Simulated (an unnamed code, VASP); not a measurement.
# Fe in two plane-wave programs

One calculation is typed for both programs; each brings its own data sets and cutoff. How far apart do they land?

Main program and level: unnamed code; plane waves, with VASP 6.6.1 beside it; relaxation of cell and atoms at PBEsol.

### 1. The structure

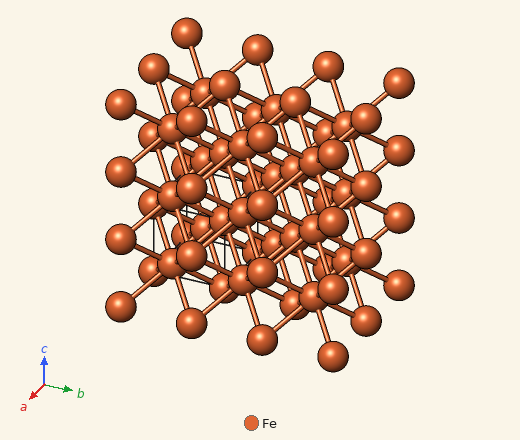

The cell as given, from a free direction (iron orange). 2×3×3 cells are drawn. This picture shows the conventional cell, with its axes. Some periodic images of atoms are drawn too.

### 2. VASP: relaxation of cell and atoms, PBEsol

The relaxed volume is the usual yardstick between codes: its relative difference is about their pressure difference at one cell divided by the bulk modulus.

Lines of VASP's logs that name or quote its potential files are left out.

Input file INCAR:

```
SYSTEM = Fe
PREC = Accurate
ENCUT = 350
EDIFF = 1E-06
NELM = 120
ISMEAR = 1
SIGMA = 0.15
LREAL = .FALSE.
ALGO = Normal
GGA = PS
NBANDS = 12
ISPIN = 2
MAGMOM = 3
LASPH = .TRUE.
LMAXMIX = 4
LORBIT = 11
LWAVE = .FALSE.
LCHARG = .FALSE.
KPAR = 8
IBRION = 2
NSW = 30
ISIF = 3
EDIFFG = -0.02
POTIM = 0.4
```

Input file POSCAR:

```
Fe
1.0
   -1.3911892648      1.3911892648      1.3911892648
    1.3911892648     -1.3911892648      1.3911892648
    1.3911892648      1.3911892648     -1.3911892648
Fe
1
Direct
    0.0000000000      0.0000000000      0.0000000000
```

Input file KPOINTS:

```
Automatic mesh
0
Gamma
16 16 16
0 0 0
```

Potentials, in the order of the species: Fe (PBE family, release 64).

Command:

```
> mpirun -np 8 vasp_std
```

Numbers of over 12 decimals in the logs are rounded to 6 here.

Log:

```text
[banner, memory and clock lines left out]
running    8 mpi-ranks, on    1 nodes
 distrk:  each k-point on    1 cores,    8 groups
 distr:  one band on    1 cores,    1 groups

 POSCAR found type information on POSCAR Fe
 POSCAR found :  1 types and       1 ions
|                                                                             |
|           W    W    AA    RRRRR   N    N  II  N    N   GGGG   !!!           |
|           W    W   A  A   R    R  NN   N  II  NN   N  G    G  !!!           |
|           W    W  A    A  R    R  N N  N  II  N N  N  G       !!!           |
|           W WW W  AAAAAA  RRRRR   N  N N  II  N  N N  G  GGG   !            |
|           WW  WW  A    A  R   R   N   NN  II  N   NN  G    G                |
|           W    W  A    A  R    R  N    N  II  N    N   GGGG   !!!           |
|                                                                             |
|     For optimal performance we recommend to set                             |
|       NCORE = 2 up to number-of-cores-per-socket                            |
|     NCORE specifies how many cores store one orbital (NPAR=cpu/NCORE).      |
|     This setting can greatly improve the performance of VASP for DFT.       |
|     The default, NCORE=1 might be grossly inefficient on modern             |
|     multi-core architectures or massively parallel machines. Do your        |
|     Unfortunately you need to use the default for GW and RPA                |
|     calculations (for HF NCORE is supported but not extensively tested      |
|     yet).                                                                   |
|                                                                             |

|                                                                             |
|               ----> ADVICE to this user running VASP <----                  |
|                                                                             |
|     You enforced a specific xc type in the INCAR file but a different       |
|     [... a line on the potential file left out ...]
|     I HOPE YOU KNOW WHAT YOU ARE DOING!                                     |
|                                                                             |

 LDA part: xc-table for (Slater+PW92), standard interpolation
 POSCAR, INCAR and KPOINTS ok, starting setup
 FFT: planning ... GRIDC
 FFT: planning ... GRID_SOFT
 FFT: planning ... GRID
 WAVECAR not read
 entering main loop
       N       E                     dE             d eps       ncg     rms          rms(c)
DAV:   1     0.139087567199E+02    0.13909E+02   -0.30877E+03  7688   0.607E+02
DAV:   2    -0.946578118667E+01   -0.23375E+02   -0.21548E+02  7304   0.112E+02
DAV:   3    -0.994671833528E+01   -0.48094E+00   -0.47871E+00  8060   0.183E+01
DAV:   4    -0.994831850740E+01   -0.16002E-02   -0.16000E-02  7736   0.946E-01
DAV:   5    -0.994832786362E+01   -0.93562E-05   -0.93556E-05  8020   0.748E-02    0.129E+01
DAV:   6    -0.898753909751E+01    0.96079E+00   -0.10258E+01  7840   0.424E+01    0.483E+00
DAV:   7    -0.894074010316E+01    0.46799E-01   -0.45177E-01  8100   0.878E+00    0.308E+00
DAV:   8    -0.893073192928E+01    0.10008E-01   -0.53289E-03  8332   0.463E-01    0.134E+00
DAV:   9    -0.892245364771E+01    0.82783E-02   -0.55995E-03  9236   0.399E-01    0.249E-01
DAV:  10    -0.892236929502E+01    0.84353E-04   -0.44785E-04  7920   0.266E-01    0.722E-02
DAV:  11    -0.892237694312E+01   -0.76481E-05   -0.74090E-05  7880   0.877E-02    0.291E-02
DAV:  12    -0.892237672988E+01    0.21325E-06   -0.22691E-06  7480   0.181E-02
   1 F= -.89223767E+01 E0= -.89222083E+01  d E =-.892238E+01  mag=     2.0850
 curvature:   0.00 expect dE= 0.000E+00 dE for cont linesearch  0.000E+00
 trial: gam= 0.00000 g(F)=  0.997E-64 g(S)=  0.617E-05 ort = 0.000E+00 (trialstep = 0.100E+01)
 search vector abs. value=  0.617E-05
 reached required accuracy - stopping structural energy minimisation
```

Parts of OUTCAR (step 2):

```text
ion  position               nearest neighbor table
   1  0.000  0.000  0.000-

  LATTYP: Found a body centered cubic cell.
 ALAT       =     2.7823785296

 Subroutine GETGRP returns: Found 48 space group operations
 (whereof 48 operations were pure point group operations)

The static configuration has the point symmetry O_h .

 Found    145 irreducible k-points:

   k-points           NKPTS =    145   k-points in BZ     NKDIM =    145   number of bands    NBANDS=     12

   dimension x,y,z NGX =    16 NGY =   16 NGZ =   16
   dimension x,y,z NGXF=    32 NGYF=   32 NGZF=   32

   ENCUT  =  350.0 eV  25.72 Ry    5.07 a.u.   3.68  3.68  3.68*2*pi/ulx,y,z

   NELECT =       8.0000    total number of electrons

 k-points in reciprocal lattice and weights: Automatic mesh
   0.00000000  0.00000000  0.00000000       0.000
   0.06250000  0.00000000  0.00000000       0.003
   0.12500000  0.00000000  0.00000000       0.003
   0.18750000  0.00000000  0.00000000       0.003
   0.25000000  0.00000000  0.00000000       0.003
   0.31250000  0.00000000  0.00000000       0.003
   0.37500000  0.00000000  0.00000000       0.003
   0.43750000  0.00000000  0.00000000       0.003
   0.50000000  0.00000000  0.00000000       0.001
[...]
0.50000000  0.50000000  0.43750000       0.003
   0.50000000  0.50000000  0.50000000       0.000

 average (electrostatic) potential at core
       1 -42.6975

 E-fermi :   6.2731

 spin component 1
 k-point     1 :       0.0000    0.0000    0.0000
  band No.  band energies     occupation
    ...
      2       3.8363      1.00000
      3       3.8363      1.00000
      4       3.8363      1.00000
      5       5.2013      1.00000
      6       5.2013      1.00000
      7      31.6781      0.00000
      8      31.6781      0.00000
      9      31.6781      0.00000
     10      37.1402      0.00000
     11      37.1402      0.00000
    ...

 k-point     2 :       0.0625    0.0000    0.0000
  band No.  band energies     occupation
    ...
      2       3.7877      1.00000
      3       3.8323      1.00000
      4       3.9314      1.00000
      5       5.1524      1.00000
      6       5.2057      1.00000
      7      30.6529      0.00000
      8      31.4532      0.00000
      9      31.5890      0.00000
     10      36.5549      0.00000
     11      37.5781      0.00000
    ...

 k-point     3 :       0.1250    0.0000    0.0000
  band No.  band energies     occupation
    ...
      2       3.6505      1.00000
      3       3.8017      1.00000
      4       4.2071      1.00000
      5       5.0474      1.00000
      6       5.2187      1.00000
      7      28.3497      0.00000
      8      30.6404      0.00000
      9      31.3708      0.00000
     10      35.4452      0.00000
     11      36.2195      0.00000
    ...

 k-point     4 :       0.1875    0.0000    0.0000
  band No.  band energies     occupation
    ...
      2       3.4495      1.00000
      3       3.7207      1.00000
      4       4.6365      1.00000
      5       4.9831      1.00000
      6       5.2430      1.00000
      7      25.5396      0.00000
      8      29.3421      0.00000
      9      31.1136      0.00000
     10      33.3115      0.00000
     11      35.2983      0.00000
    ...

 k-point     5 :       0.2500    0.0000    0.0000
  band No.  band energies     occupation
    ...
      2       3.2191      1.00000
      3       3.6744      1.00000
      4       5.0167      1.00000
      5       5.1726      1.00000
      6       5.2794      1.00000
      7      22.5833      0.00000
      8      27.9498      0.00000
      9      30.8794      0.00000
     10      31.3647      0.00000
     11      34.7485      0.00000
    ...

 k-point     6 :       0.3125    0.0000    0.0000
  band No.  band energies     occupation
    ...
      2       2.9951      1.00000
      3       3.9458      1.00000
      4       5.1247      1.00000
      5       5.3243      1.00000
      6       5.7469      1.00000
      7      19.6902      0.00000
      8      26.7147      0.00000
      9      29.6835      0.00000
     10      30.6923      0.00000
     11      34.5120      0.00000
    ...

  Total        0.0073018      0.0073018      0.0073018     -0.0000000     -0.0000000      0.0000000
  in kB        1.0862276      1.0862276      1.0862276     -0.0000000     -0.0000000      0.0000000
  external PRESSURE =       1.0862276 kB  Pullay stress =       0.0000000 kB

  energy-cutoff  :      350.00
  volume of cell :       10.77
      direct lattice vectors                 reciprocal lattice vectors
    -1.391189265  1.391189265  1.391189265     0.000000000  0.359404728  0.359404728
     1.391189265 -1.391189265  1.391189265     0.359404728  0.000000000  0.359404728
     1.391189265  1.391189265 -1.391189265     0.359404728  0.359404728  0.000000000

 POSITION                                       TOTAL-FORCE (eV/Angst)
 -----------------------------------------------------------------------------------
      0.00000      0.00000      0.00000         0.000000      0.000000     -0.000000
 -----------------------------------------------------------------------------------
    total drift:                                0.000000      0.000000      0.000000

  FREE ENERGIE OF THE ION-ELECTRON SYSTEM (eV)
  ---------------------------------------------------
  free  energy   TOTEN  =        -8.9223767299 eV

  energy  without entropy=       -8.9218714450  energy(sigma->0) =       -8.92220830

 reached required accuracy - stopping structural energy minimisation

 total charge
# of ion       s       p       d       tot
------------------------------------------
    1        0.514   0.595   6.276   7.385

 magnetization (x)
# of ion       s       p       d       tot
------------------------------------------
    1       -0.012  -0.047   2.122   2.063

[... 6 further parts left out ...]
```

(Part 1 of 2 ends here.)

[Lines on the potential files, build, host, timing and source positions are cut from VASP's logs without a mark.]

[Logs are printed without paths, hosts, clocks, repeated set-up lines and the standing remarks that a program may print on its own settings, such as how far it seeks lower states.]

[Hosts, paths, dates, database ids (printed as entryN), source tags and the programs' standing remarks are cut or masked in the printed files.]
